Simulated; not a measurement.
# How the atoms sit in Pt₂Ge

Pt₂Ge, cubic, space group Fm3̄m (No. 225), with a = 5.810 Å. Cell and atoms were relaxed with PBEsol.

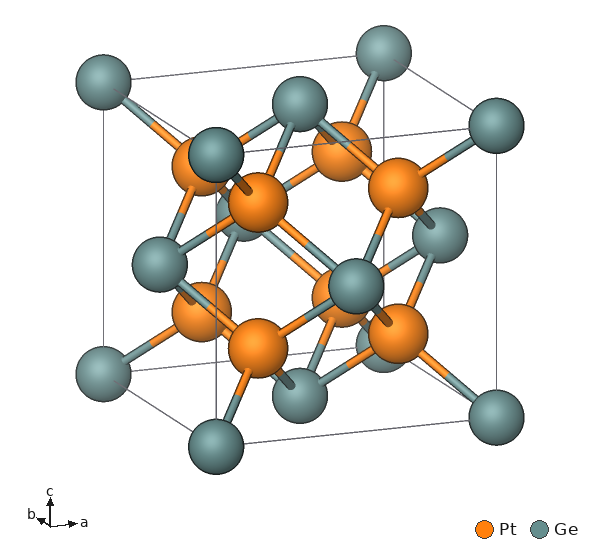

The picture shows more atoms than one cell owns: a corner is shared by eight cells, an edge by four and a face by two. That gives:

| element | place | drawn | share of each | atoms |
| --- | --- | --- | --- | --- |
| Pt | inside | 8 | 1 | 8 |
| Ge | at a corner | 8 | 1/8 | 1 |
| Ge | on a face | 6 | 1/2 | 3 |

So the cell holds 8 Pt and 4 Ge, which is four formula units of Pt₂Ge.

Its volume is 196.17 Å³ and the atoms in it weigh 1851.19 u, so the density is 1851.19 × 1.6605 / 196.17 = 15.67 g/cm³.

The structure was constructed for the calculation and doesn't come from an experiment.

Measured cost: 5.4 s on 2 threads of Intel Xeon 6975P-C (Granite Rapids), shared host (cell relaxation, PBEsol, GePt2, 3 atoms, k-mesh 12×12×12, cutoff 420 eV).
